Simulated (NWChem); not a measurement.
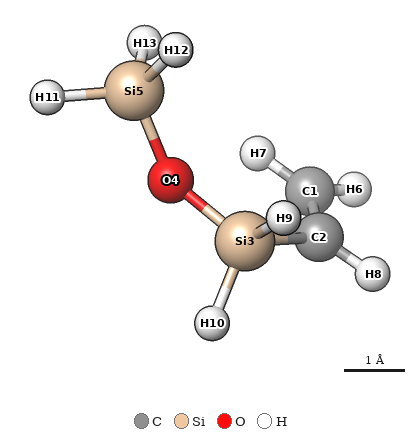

Figure 1. The structure (ball-and-stick view, seen at a tilt; atoms are numbered from 1 in the order of the input). Bond lengths as drawn: C–C 1.33 Å, C–H 1.09 Å, C–Si 1.85 Å, H–Si 1.48 to 1.49 Å and O–Si 1.63 to 1.64 Å.

## C2H8OSi2: energy and gradient calculation

System: C2H8OSi2.
Method: HF/STO-3G, RHF (NWChem 7.3.0).

The geometry comes from this level: PBE0-D4/def2-TZVP.

Log
```
energy = -19715.009687 eV
forces (eV/A):
C    -0.60164   -1.29856   -0.96694
C     0.54903    1.23624    0.62992
Si   -0.25125   -1.65301    0.01599
O    -0.40788    0.17530   -0.04577
Si    0.81309   -0.27254    0.49730
H    -0.03080   -0.07929    0.17298
H     0.03533    0.09626   -0.16393
H     0.02314    0.00555    0.30210
H    -0.85217    1.29676    0.38186
H     1.54251    0.28298    0.28863
H     0.93259    0.54471   -1.16615
H    -1.07359    1.06834    0.47905
H    -0.67826   -1.40269   -0.42500
dipole (e A): [ 0.0821 -0.0681 -0.0507]
```

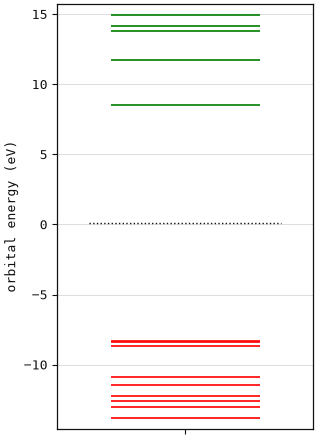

Figure 2. Orbital energies near the frontier; the dotted line parts filled from empty levels, and levels within 0.02 eV of each other stand side by side. Highest filled −8.28 eV, lowest empty 8.54 eV, 16.82 eV apart.

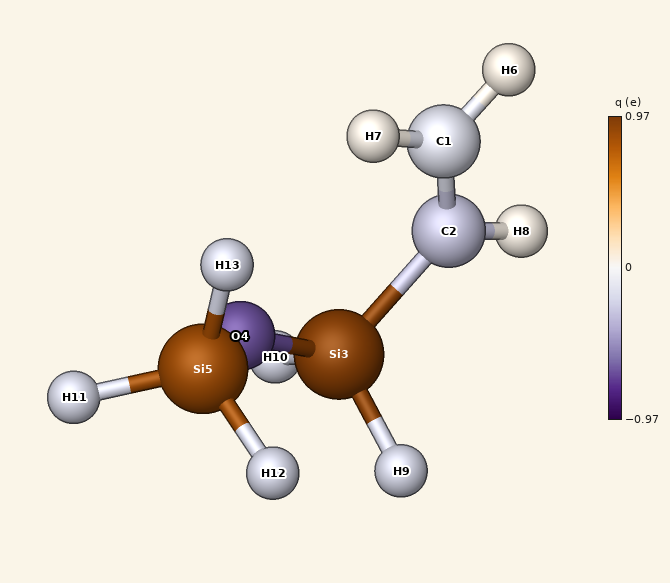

Figure 3. Mulliken charges, as the colour of each atom (ball-and-stick view, seen at a tilt; atoms are numbered from 1 in the order of the input). By element: C −0.27 to −0.13, Si +0.85 to +0.92, O −0.66 and H −0.18 to +0.06 e.

This output came from the following input.

The input
```python
from ase import Atoms
from ase.calculators.nwchem import NWChem

system = Atoms(['C', 'C', 'Si', 'O', 'Si', 'H', 'H', 'H', 'H', 'H', 'H', 'H', 'H'], positions=[
    [0.341300, 1.849600, -1.000900],
    [-0.128000, 0.804400, -1.676300],
    [-0.734600, -0.742100, -0.855000],
    [-0.577400, -0.604100, 0.767400],
    [0.364600, -0.912100, 2.065100],
    [0.696200, 2.748600, -1.496900],
    [0.387700, 1.851700, 0.084400],
    [-0.154600, 0.861300, -2.764200],
    [0.046300, -1.915400, -1.337300],
    [-2.169000, -0.971600, -1.166800],
    [-0.483700, -1.432600, 3.165400],
    [1.406900, -1.915900, 1.722700],
    [1.024800, 0.343700, 2.507300],
])

calc = NWChem(
    label='geom',
    theory='scf',
    memory='2200 mb',
    basis='STO-3G',
    basispar='spherical bse',
    scf={'nopen': '0', 'rhf': None, 'thresh': '1e-08', 'maxiter': '80'},
)
system.calc = calc

forces = system.get_forces()
print(f"energy = {system.get_potential_energy():.6f} eV")
print("forces (eV/A):")
for s, f in zip(system.symbols, forces):
    print(f"{s:2s} {f[0]:10.5f} {f[1]:10.5f} {f[2]:10.5f}")
print("dipole (e A):", system.get_dipole_moment().round(4))
```

File geom.nwi
```
title "geom"

permanent_dir geom

scratch_dir geom

start geom

geometry units angstrom nocenter noautosym noautoz
  C  3.4129999999999999e-01 1.8495999999999999e+00 -1.0008999999999999e+00
  C  -1.2800000000000000e-01 8.0440000000000000e-01 -1.6762999999999999e+00
  Si -7.3460000000000003e-01 -7.4209999999999998e-01 -8.5499999999999998e-01
  O  -5.7740000000000002e-01 -6.0409999999999997e-01 7.6739999999999997e-01
  Si 3.6459999999999998e-01 -9.1210000000000002e-01 2.0651000000000002e+00
  H  6.9620000000000004e-01 2.7486000000000002e+00 -1.4968999999999999e+00
  H  3.8769999999999999e-01 1.8516999999999999e+00 8.4400000000000003e-02
  H  -1.5459999999999999e-01 8.6129999999999995e-01 -2.7642000000000002e+00
  H  4.6300000000000001e-02 -1.9154000000000000e+00 -1.3372999999999999e+00
  H  -2.1690000000000000e+00 -9.7160000000000002e-01 -1.1668000000000001e+00
  H  -4.8370000000000002e-01 -1.4326000000000001e+00 3.1654000000000000e+00
  H  1.4069000000000000e+00 -1.9158999999999999e+00 1.7226999999999999e+00
  H  1.0247999999999999e+00 3.4370000000000001e-01 2.5072999999999999e+00
end

memory 2200 mb

basis spherical bse noprint
   * library STO-3G
end

scf
  nopen 0
  rhf
  thresh 1e-08
  maxiter 80
end

task scf gradient
```

Launched with:
```bash
export ASE_NWCHEM_COMMAND="nwchem PREFIX.nwi > PREFIX.nwo"
python run.py
```

Key numbers

```csv
quantity,value
outcome,converged
total energy,−724.513249 hartree
basis functions,41
largest force,1.727 eV/Å
HOMO,−8.28 eV
LUMO,8.54 eV
dipole moment,0.57 D
hardware,"1 thread of Intel Xeon (Sapphire Rapids), 16 GiB of memory available, shared host"
wall time,5.7 s
peak memory,0.1 GiB
```
